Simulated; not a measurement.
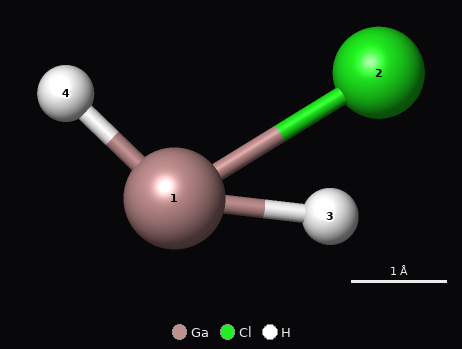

Figure 1. The structure as given in the input (ball-and-stick view, seen at a tilt; atoms are numbered from 1 in the order of the input). Sticks mark near contacts. Bond lengths as drawn: Cl–Ga 2.60 Å and Ga–H 1.59 to 1.67 Å.

# Molecular dynamics of GaH$_{2}$Cl (part 1 of 3)

GaH$_{2}$Cl, computed with RKS r2SCAN/def2-SVP.

It belongs to a series of runs on one base structure; here: dynamics from the highest image of the converged band. Figures and captions count atoms from 1; the log counts them from 0 in places.

## The input
```yaml
crystal:
  periodic: [false, false, false]
  atoms:
    - { symbol: Ga, position_ang: [0.248228, 0.0, -0.577545] }
    - { symbol: Cl, position_ang: [1.30894, 0.0, 1.797876] }
    - { symbol: H, position_ang: [1.720733, 0.0, 0.216738] }
    - { symbol: H, position_ang: [-1.3203, 0.0, -0.306869] }
basis:
  gaussian: { orbitals: def2-SVP }
hamiltonian:
  xc: r2scan
md:
  timestep: 0.5
  n_steps: 200
  ensemble: nve
  temperature: 300.0
  initial_velocities: maxwell_boltzmann
  seed: 9500
```

Launched with:
```bash
dft run input.yaml --threads 1 --pin off --max-ram 2048MiB --backend cpu --events-out ev --progress --plain --runs-dir out
```

## Log
```
Engine: dft, x86_64-unknown-linux-gnu
Functional definition: r2SCAN
  parameter k0 = 0.174
  parameter k1 = 0.065
  parameter a1 = 4.9479
  exchange = r2scan_x(k0 = k0, k1 = k1, a1 = a1)
  correlation = r2scan_c
666 factors; their error is unknown
mean field evaluation 1: about -64919.2961 eV, gradient 2.4e1 eV
mean field evaluation 2: about -64915.5040 eV, gradient 4.4e1 eV
mean field evaluation 4: about -64920.3571 eV, gradient 2.4e0 eV
mean field evaluation 8: about -64920.3389 eV, gradient 6.5e-2 eV
mean field -64920.33890032 eV, -2385.7784500007 hartree, gradient 6.3e-5 eV, S^2 0.000000; 0 other end points of the search recorded, 0 dependent functions left out
the calculation of the forces begins
reference -64920.33890935 eV, -2385.7784503323 hartree; 25, 25 occupied and 35, 35 virtual orbitals, 666 factors
md step     0: t =     0.00 fs  T =   300.0 K  F+E_penalty+E_count = -64920.33890032 eV  E_kin = 0.077556 eV  conserved = -64920.26134432 eV  (28 SCF iters)
these checks for a lower state are left out or cut short: starts, cluster_reference, orbital_swaps, neighbouring_geometries, increment
666 factors; their error is unknown
mean field evaluation 16: about -64920.3765 eV, gradient 4.3e-1 eV
mean field -64920.33854310 eV, -2385.7784368729 hartree, gradient 7.8e-5 eV, S^2 0.000000; 0 other end points of the search recorded, 0 dependent functions left out
the calculation of the forces begins
reference -64920.33855212 eV, -2385.7784372044 hartree; 25, 25 occupied and 35, 35 virtual orbitals, 666 factors
md step     1: t =     0.50 fs  T =   298.6 K  F+E_penalty+E_count = -64920.33854310 eV  E_kin = 0.077201 eV  conserved = -64920.26134249 eV  (27 SCF iters)
[... from here on the SCF iterations and repeated set-up lines of each step are left out, up to the last step ...]
md step     2: t =     1.00 fs  T =   294.6 K  F+E_penalty+E_count = -64920.33749442 eV  E_kin = 0.076157 eV  conserved = -64920.26133768 eV  (28 SCF iters)
md step     3: t =     1.50 fs  T =   288.2 K  F+E_penalty+E_count = -64920.33582918 eV  E_kin = 0.074499 eV  conserved = -64920.26133009 eV  (27 SCF iters)
md step     4: t =     2.00 fs  T =   279.8 K  F+E_penalty+E_count = -64920.33366484 eV  E_kin = 0.072344 eV  conserved = -64920.26132051 eV  (27 SCF iters)
md step     5: t =     2.50 fs  T =   270.2 K  F+E_penalty+E_count = -64920.33115196 eV  E_kin = 0.069842 eV  conserved = -64920.26130958 eV  (27 SCF iters)
md step     6: t =     3.00 fs  T =   259.8 K  F+E_penalty+E_count = -64920.32846268 eV  E_kin = 0.067164 eV  conserved = -64920.26129821 eV  (28 SCF iters)
md step     7: t =     3.50 fs  T =   249.5 K  F+E_penalty+E_count = -64920.32577623 eV  E_kin = 0.064489 eV  conserved = -64920.26128735 eV  (27 SCF iters)
md step     8: t =     4.00 fs  T =   239.8 K  F+E_penalty+E_count = -64920.32326411 eV  E_kin = 0.061986 eV  conserved = -64920.26127790 eV  (28 SCF iters)
md step     9: t =     4.50 fs  T =   231.3 K  F+E_penalty+E_count = -64920.32107620 eV  E_kin = 0.059806 eV  conserved = -64920.26127052 eV  (28 SCF iters)
md step    10: t =     5.00 fs  T =   224.6 K  F+E_penalty+E_count = -64920.31932973 eV  E_kin = 0.058064 eV  conserved = -64920.26126569 eV  (27 SCF iters)
md step    11: t =     5.50 fs  T =   219.9 K  F+E_penalty+E_count = -64920.31810236 eV  E_kin = 0.056839 eV  conserved = -64920.26126349 eV  (27 SCF iters)
md step    12: t =     6.00 fs  T =   217.3 K  F+E_penalty+E_count = -64920.31743037 eV  E_kin = 0.056167 eV  conserved = -64920.26126371 eV  (27 SCF iters)
md step    13: t =     6.50 fs  T =   216.8 K  F+E_penalty+E_count = -64920.31731192 eV  E_kin = 0.056046 eV  conserved = -64920.26126594 eV  (28 SCF iters)
md step    14: t =     7.00 fs  T =   218.3 K  F+E_penalty+E_count = -64920.31771404 eV  E_kin = 0.056445 eV  conserved = -64920.26126927 eV  (28 SCF iters)
md step    15: t =     7.50 fs  T =   221.7 K  F+E_penalty+E_count = -64920.31858389 eV  E_kin = 0.057311 eV  conserved = -64920.26127303 eV  (27 SCF iters)
md step    16: t =     8.00 fs  T =   226.6 K  F+E_penalty+E_count = -64920.31986014 eV  E_kin = 0.058584 eV  conserved = -64920.26127649 eV  (29 SCF iters)
md step    17: t =     8.50 fs  T =   232.9 K  F+E_penalty+E_count = -64920.32148461 eV  E_kin = 0.060206 eV  conserved = -64920.26127902 eV  (29 SCF iters)
md step    18: t =     9.00 fs  T =   240.3 K  F+E_penalty+E_count = -64920.32341199 eV  E_kin = 0.062132 eV  conserved = -64920.26128024 eV  (29 SCF iters)
md step    19: t =     9.50 fs  T =   248.9 K  F+E_penalty+E_count = -64920.32561639 eV  E_kin = 0.064336 eV  conserved = -64920.26127997 eV  (29 SCF iters)
md step    20: t =    10.00 fs  T =   258.5 K  F+E_penalty+E_count = -64920.32809408 eV  E_kin = 0.066816 eV  conserved = -64920.26127839 eV  (27 SCF iters)
md step    21: t =    10.50 fs  T =   269.2 K  F+E_penalty+E_count = -64920.33086194 eV  E_kin = 0.069586 eV  conserved = -64920.26127607 eV  (29 SCF iters)
md step    22: t =    11.00 fs  T =   281.1 K  F+E_penalty+E_count = -64920.33395120 eV  E_kin = 0.072677 eV  conserved = -64920.26127371 eV  (29 SCF iters)
md step    23: t =    11.50 fs  T =   294.5 K  F+E_penalty+E_count = -64920.33739693 eV  E_kin = 0.076125 eV  conserved = -64920.26127191 eV  (29 SCF iters)
md step    24: t =    12.00 fs  T =   309.3 K  F+E_penalty+E_count = -64920.34122499 eV  E_kin = 0.079953 eV  conserved = -64920.26127212 eV  (26 SCF iters)
md step    25: t =    12.50 fs  T =   325.5 K  F+E_penalty+E_count = -64920.34543415 eV  E_kin = 0.084158 eV  conserved = -64920.26127565 eV  (26 SCF iters)
md step    26: t =    13.00 fs  T =   343.1 K  F+E_penalty+E_count = -64920.34997764 eV  E_kin = 0.088694 eV  conserved = -64920.26128391 eV  (26 SCF iters)
md step    27: t =    13.50 fs  T =   361.5 K  F+E_penalty+E_count = -64920.35474500 eV  E_kin = 0.093446 eV  conserved = -64920.26129857 eV  (25 SCF iters)
md step    28: t =    14.00 fs  T =   380.0 K  F+E_penalty+E_count = -64920.35954533 eV  E_kin = 0.098226 eV  conserved = -64920.26131914 eV  (27 SCF iters)
md step    29: t =    14.50 fs  T =   397.5 K  F+E_penalty+E_count = -64920.36410393 eV  E_kin = 0.102758 eV  conserved = -64920.26134561 eV  (26 SCF iters)
md step    30: t =    15.00 fs  T =   412.7 K  F+E_penalty+E_count = -64920.36806862 eV  E_kin = 0.106693 eV  conserved = -64920.26137590 eV  (26 SCF iters)
md step    31: t =    15.50 fs  T =   424.1 K  F+E_penalty+E_count = -64920.37104382 eV  E_kin = 0.109638 eV  conserved = -64920.26140618 eV  (25 SCF iters)
md step    32: t =    16.00 fs  T =   430.2 K  F+E_penalty+E_count = -64920.37265420 eV  E_kin = 0.111224 eV  conserved = -64920.26143010 eV  (26 SCF iters)
md step    33: t =    16.50 fs  T =   430.1 K  F+E_penalty+E_count = -64920.37263945 eV  E_kin = 0.111200 eV  conserved = -64920.26143955 eV  (26 SCF iters)
md step    34: t =    17.00 fs  T =   423.7 K  F+E_penalty+E_count = -64920.37097051 eV  E_kin = 0.109544 eV  conserved = -64920.26142689 eV  (26 SCF iters)
md step    35: t =    17.50 fs  T =   412.2 K  F+E_penalty+E_count = -64920.36795716 eV  E_kin = 0.106569 eV  conserved = -64920.26138821 eV  (25 SCF iters)
md step    36: t =    18.00 fs  T =   398.3 K  F+E_penalty+E_count = -64920.36429598 eV  E_kin = 0.102969 eV  conserved = -64920.26132650 eV  (26 SCF iters)
md step    37: t =    18.50 fs  T =   385.9 K  F+E_penalty+E_count = -64920.36100726 eV  E_kin = 0.099752 eV  conserved = -64920.26125485 eV  (26 SCF iters)
md step    38: t =    19.00 fs  T =   379.2 K  F+E_penalty+E_count = -64920.35923012 eV  E_kin = 0.098036 eV  conserved = -64920.26119378 eV  (25 SCF iters)
md step    39: t =    19.50 fs  T =   382.0 K  F+E_penalty+E_count = -64920.35990979 eV  E_kin = 0.098745 eV  conserved = -64920.26116513 eV  (26 SCF iters)
md step    40: t =    20.00 fs  T =   395.7 K  F+E_penalty+E_count = -64920.36347315 eV  E_kin = 0.102290 eV  conserved = -64920.26118289 eV  (26 SCF iters)
md step    41: t =    20.50 fs  T =   419.2 K  F+E_penalty+E_count = -64920.36962894 eV  E_kin = 0.108383 eV  conserved = -64920.26124573 eV  (26 SCF iters)
md step    42: t =    21.00 fs  T =   448.9 K  F+E_penalty+E_count = -64920.37739540 eV  E_kin = 0.116059 eV  conserved = -64920.26133683 eV  (25 SCF iters)
md step    43: t =    21.50 fs  T =   479.4 K  F+E_penalty+E_count = -64920.38535925 eV  E_kin = 0.123929 eV  conserved = -64920.26143038 eV  (25 SCF iters)
md step    44: t =    22.00 fs  T =   505.1 K  F+E_penalty+E_count = -64920.39206869 eV  E_kin = 0.130567 eV  conserved = -64920.26150187 eV  (26 SCF iters)
md step    45: t =    22.50 fs  T =   521.7 K  F+E_penalty+E_count = -64920.39641279 eV  E_kin = 0.134877 eV  conserved = -64920.26153555 eV  (26 SCF iters)
md step    46: t =    23.00 fs  T =   527.4 K  F+E_penalty+E_count = -64920.39786865 eV  E_kin = 0.136342 eV  conserved = -64920.26152687 eV  (26 SCF iters)
md step    47: t =    23.50 fs  T =   522.5 K  F+E_penalty+E_count = -64920.39657173 eV  E_kin = 0.135089 eV  conserved = -64920.26148230 eV  (25 SCF iters)
md step    48: t =    24.00 fs  T =   509.9 K  F+E_penalty+E_count = -64920.39322758 eV  E_kin = 0.131814 eV  conserved = -64920.26141347 eV  (26 SCF iters)
md step    49: t =    24.50 fs  T =   493.6 K  F+E_penalty+E_count = -64920.38892998 eV  E_kin = 0.127596 eV  conserved = -64920.26133444 eV  (26 SCF iters)
md step    50: t =    25.00 fs  T =   478.4 K  F+E_penalty+E_count = -64920.38494069 eV  E_kin = 0.123682 eV  conserved = -64920.26125838 eV  (26 SCF iters)
md step    51: t =    25.50 fs  T =   469.1 K  F+E_penalty+E_count = -64920.38247731 eV  E_kin = 0.121281 eV  conserved = -64920.26119645 eV  (26 SCF iters)
md step    52: t =    26.00 fs  T =   469.5 K  F+E_penalty+E_count = -64920.38253048 eV  E_kin = 0.121373 eV  conserved = -64920.26115784 eV  (25 SCF iters)
md step    53: t =    26.50 fs  T =   481.8 K  F+E_penalty+E_count = -64920.38571559 eV  E_kin = 0.124566 eV  conserved = -64920.26114953 eV  (25 SCF iters)
md step    54: t =    27.00 fs  T =   506.7 K  F+E_penalty+E_count = -64920.39216099 eV  E_kin = 0.130985 eV  conserved = -64920.26117634 eV  (25 SCF iters)
md step    55: t =    27.50 fs  T =   542.3 K  F+E_penalty+E_count = -64920.40143705 eV  E_kin = 0.140198 eV  conserved = -64920.26123954 eV  (25 SCF iters)
md step    56: t =    28.00 fs  T =   584.9 K  F+E_penalty+E_count = -64920.41254498 eV  E_kin = 0.151210 eV  conserved = -64920.26133545 eV  (25 SCF iters)
md step    57: t =    28.50 fs  T =   628.7 K  F+E_penalty+E_count = -64920.42399507 eV  E_kin = 0.162544 eV  conserved = -64920.26145155 eV  (25 SCF iters)
md step    58: t =    29.00 fs  T =   667.1 K  F+E_penalty+E_count = -64920.43401976 eV  E_kin = 0.172456 eV  conserved = -64920.26156391 eV  (25 SCF iters)
md step    59: t =    29.50 fs  T =   693.6 K  F+E_penalty+E_count = -64920.44095112 eV  E_kin = 0.179312 eV  conserved = -64920.26163941 eV  (25 SCF iters)
md step    60: t =    30.00 fs  T =   704.3 K  F+E_penalty+E_count = -64920.44372890 eV  E_kin = 0.182084 eV  conserved = -64920.26164447 eV  (24 SCF iters)
md step    61: t =    30.50 fs  T =   699.6 K  F+E_penalty+E_count = -64920.44240716 eV  E_kin = 0.180849 eV  conserved = -64920.26155826 eV  (24 SCF iters)
md step    62: t =    31.00 fs  T =   684.8 K  F+E_penalty+E_count = -64920.43843341 eV  E_kin = 0.177041 eV  conserved = -64920.26139252 eV  (25 SCF iters)
md step    63: t =    31.50 fs  T =   670.1 K  F+E_penalty+E_count = -64920.43443051 eV  E_kin = 0.173230 eV  conserved = -64920.26120004 eV  (24 SCF iters)
md step    64: t =    32.00 fs  T =   666.6 K  F+E_penalty+E_count = -64920.43337604 eV  E_kin = 0.172317 eV  conserved = -64920.26105922 eV  (25 SCF iters)
md step    65: t =    32.50 fs  T =   682.3 K  F+E_penalty+E_count = -64920.43742151 eV  E_kin = 0.176385 eV  conserved = -64920.26103626 eV  (25 SCF iters)
md step    66: t =    33.00 fs  T =   718.6 K  F+E_penalty+E_count = -64920.44691202 eV  E_kin = 0.185765 eV  conserved = -64920.26114698 eV  (25 SCF iters)
md step    67: t =    33.50 fs  T =   769.1 K  F+E_penalty+E_count = -64920.46016147 eV  E_kin = 0.198815 eV  conserved = -64920.26134605 eV  (26 SCF iters)
md step    68: t =    34.00 fs  T =   822.3 K  F+E_penalty+E_count = -64920.47413528 eV  E_kin = 0.212582 eV  conserved = -64920.26155299 eV  (25 SCF iters)
md step    69: t =    34.50 fs  T =   866.3 K  F+E_penalty+E_count = -64920.48566312 eV  E_kin = 0.223969 eV  conserved = -64920.26169451 eV  (25 SCF iters)
md step    70: t =    35.00 fs  T =   892.9 K  F+E_penalty+E_count = -64920.49256032 eV  E_kin = 0.230826 eV  conserved = -64920.26173410 eV  (24 SCF iters)
md step    71: t =    35.50 fs  T =   899.5 K  F+E_penalty+E_count = -64920.49420966 eV  E_kin = 0.232534 eV  conserved = -64920.26167611 eV  (24 SCF iters)
md step    72: t =    36.00 fs  T =   889.6 K  F+E_penalty+E_count = -64920.49152234 eV  E_kin = 0.229970 eV  conserved = -64920.26155192 eV  (25 SCF iters)
md step    73: t =    36.50 fs  T =   870.6 K  F+E_penalty+E_count = -64920.48646845 eV  E_kin = 0.225066 eV  conserved = -64920.26140212 eV  (25 SCF iters)
md step    74: t =    37.00 fs  T =   851.7 K  F+E_penalty+E_count = -64920.48144557 eV  E_kin = 0.220182 eV  conserved = -64920.26126335 eV  (25 SCF iters)
md step    75: t =    37.50 fs  T =   841.4 K  F+E_penalty+E_count = -64920.47869141 eV  E_kin = 0.217528 eV  conserved = -64920.26116322 eV  (25 SCF iters)
md step    76: t =    38.00 fs  T =   846.0 K  F+E_penalty+E_count = -64920.47983477 eV  E_kin = 0.218717 eV  conserved = -64920.26111822 eV  (25 SCF iters)
md step    77: t =    38.50 fs  T =   868.3 K  F+E_penalty+E_count = -64920.48561324 eV  E_kin = 0.224477 eV  conserved = -64920.26113591 eV  (24 SCF iters)
md step    78: t =    39.00 fs  T =   907.2 K  F+E_penalty+E_count = -64920.49574785 eV  E_kin = 0.234533 eV  conserved = -64920.26121437 eV  (25 SCF iters)
md step    79: t =    39.50 fs  T =   957.9 K  F+E_penalty+E_count = -64920.50897508 eV  E_kin = 0.247633 eV  conserved = -64920.26134198 eV  (25 SCF iters)
md step    80: t =    40.00 fs  T =  1012.5 K  F+E_penalty+E_count = -64920.52324467 eV  E_kin = 0.261750 eV  conserved = -64920.26149506 eV  (25 SCF iters)
md step    81: t =    40.50 fs  T =  1061.7 K  F+E_penalty+E_count = -64920.53610617 eV  E_kin = 0.274468 eV  conserved = -64920.26163815 eV  (24 SCF iters)
md step    82: t =    41.00 fs  T =  1096.8 K  F+E_penalty+E_count = -64920.54527794 eV  E_kin = 0.283550 eV  conserved = -64920.26172813 eV  (24 SCF iters)
md step    83: t =    41.50 fs  T =  1112.5 K  F+E_penalty+E_count = -64920.54932274 eV  E_kin = 0.287597 eV  conserved = -64920.26172527 eV  (26 SCF iters)
md step    84: t =    42.00 fs  T =  1108.8 K  F+E_penalty+E_count = -64920.54824745 eV  E_kin = 0.286635 eV  conserved = -64920.26161285 eV  (26 SCF iters)
md step    85: t =    42.50 fs  T =  1092.1 K  F+E_penalty+E_count = -64920.54373548 eV  E_kin = 0.282319 eV  conserved = -64920.26141603 eV  (26 SCF iters)
md step    86: t =    43.00 fs  T =  1073.6 K  F+E_penalty+E_count = -64920.53874049 eV  E_kin = 0.277535 eV  conserved = -64920.26120502 eV  (25 SCF iters)
md step    87: t =    43.50 fs  T =  1065.1 K  F+E_penalty+E_count = -64920.53641969 eV  E_kin = 0.275350 eV  conserved = -64920.26106949 eV  (24 SCF iters)
md step    88: t =    44.00 fs  T =  1074.3 K  F+E_penalty+E_count = -64920.53879217 eV  E_kin = 0.277719 eV  conserved = -64920.26107339 eV  (24 SCF iters)
md step    89: t =    44.50 fs  T =  1100.8 K  F+E_penalty+E_count = -64920.54579877 eV  E_kin = 0.284583 eV  conserved = -64920.26121584 eV  (24 SCF iters)
md step    90: t =    45.00 fs  T =  1136.8 K  F+E_penalty+E_count = -64920.55531634 eV  E_kin = 0.293884 eV  conserved = -64920.26143205 eV  (25 SCF iters)
md step    91: t =    45.50 fs  T =  1170.1 K  F+E_penalty+E_count = -64920.56411641 eV  E_kin = 0.302485 eV  conserved = -64920.26163187 eV  (24 SCF iters)
md step    92: t =    46.00 fs  T =  1189.3 K  F+E_penalty+E_count = -64920.56921264 eV  E_kin = 0.307467 eV  conserved = -64920.26174571 eV  (25 SCF iters)
md step    93: t =    46.50 fs  T =  1188.2 K  F+E_penalty+E_count = -64920.56891853 eV  E_kin = 0.307169 eV  conserved = -64920.26174977 eV  (25 SCF iters)
md step    94: t =    47.00 fs  T =  1166.5 K  F+E_penalty+E_count = -64920.56323625 eV  E_kin = 0.301576 eV  conserved = -64920.26166033 eV  (24 SCF iters)
md step    95: t =    47.50 fs  T =  1129.9 K  F+E_penalty+E_count = -64920.55362366 eV  E_kin = 0.292107 eV  conserved = -64920.26151709 eV  (25 SCF iters)
md step    96: t =    48.00 fs  T =  1087.1 K  F+E_penalty+E_count = -64920.54239701 eV  E_kin = 0.281034 eV  conserved = -64920.26136266 eV  (24 SCF iters)
md step    97: t =    48.50 fs  T =  1047.6 K  F+E_penalty+E_count = -64920.53206050 eV  E_kin = 0.270829 eV  conserved = -64920.26123167 eV  (25 SCF iters)
md step    98: t =    49.00 fs  T =  1019.6 K  F+E_penalty+E_count = -64920.52474557 eV  E_kin = 0.263598 eV  conserved = -64920.26114761 eV  (25 SCF iters)
md step    99: t =    49.50 fs  T =  1008.4 K  F+E_penalty+E_count = -64920.52182470 eV  E_kin = 0.260702 eV  conserved = -64920.26112278 eV  (25 SCF iters)
md step   100: t =    50.00 fs  T =  1015.6 K  F+E_penalty+E_count = -64920.52370095 eV  E_kin = 0.262540 eV  conserved = -64920.26116053 eV  (24 SCF iters)
md step   101: t =    50.50 fs  T =  1038.6 K  F+E_penalty+E_count = -64920.52975117 eV  E_kin = 0.268495 eV  conserved = -64920.26125571 eV  (24 SCF iters)
md step   102: t =    51.00 fs  T =  1071.6 K  F+E_penalty+E_count = -64920.53841537 eV  E_kin = 0.277021 eV  conserved = -64920.26139392 eV  (25 SCF iters)
md step   103: t =    51.50 fs  T =  1105.9 K  F+E_penalty+E_count = -64920.54744429 eV  E_kin = 0.285895 eV  conserved = -64920.26154912 eV  (24 SCF iters)
md step   104: t =    52.00 fs  T =  1132.0 K  F+E_penalty+E_count = -64920.55432736 eV  E_kin = 0.292643 eV  conserved = -64920.26168421 eV  (24 SCF iters)
md step   105: t =    52.50 fs  T =  1141.6 K  F+E_penalty+E_count = -64920.55689069 eV  E_kin = 0.295135 eV  conserved = -64920.26175545 eV  (26 SCF iters)
md step   106: t =    53.00 fs  T =  1130.5 K  F+E_penalty+E_count = -64920.55397950 eV  E_kin = 0.292253 eV  conserved = -64920.26172610 eV  (25 SCF iters)
md step   107: t =    53.50 fs  T =  1100.2 K  F+E_penalty+E_count = -64920.54601241 eV  E_kin = 0.284426 eV  conserved = -64920.26158618 eV  (24 SCF iters)
```

Run time: the r2SCAN/def2-SVP dynamics run behind this (4 atoms in its input) took 11 min on one thread of Intel Xeon Platinum 8259CL (Skylake/Cascade Lake), with a peak memory of 0.12 GiB. The host was shared, and the program was a development build.
